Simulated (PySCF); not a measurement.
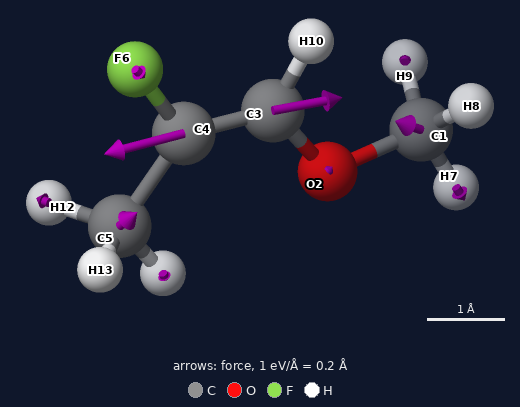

Starting geometry of C$_{4}$H$_{7}$FO with the computed forces as purple arrows. A ball-and-stick model, seen at a tilt.

The start comes from GFN2-xTB. Its atoms were then displaced at random by about 0.01 Å.

Method: PySCF, PBE0-D3(BJ)/def2-SVP geometry optimisation, gas phase. 

Q: What follows when this structure is relaxed?

A: It isn't relaxed: the largest force vector, on a C atom, is 5.73 eV/Å. The final displacements have little in common with the starting forces (cosine between the two patterns 0.06). The energy falls by 26.2 kJ/mol in 12 geometry steps. The largest move after the best rigid fit is that of an H atom, 0.51 Å. By element the largest moves are H 0.51 Å, O 0.36 Å, C 0.23 Å, F 0.02 Å. Near-neighbour distances that change, for instance: C–C 1.275 → 1.336 Å, C–C 1.520 → 1.480 Å, C–H 1.063 → 1.098 Å, C–F 1.377 → 1.343 Å. Bond angles that change, for instance: H–C–H 111.3° → 108.6°, O–C–H 109.5° → 111.8°, C–C–F 112.4° → 114.6°. Among other motions, groups turn about C–O by about 25°. The run took 53 s on 1 thread of Intel(R) Xeon(R) Platinum 8488C, on a shared host.
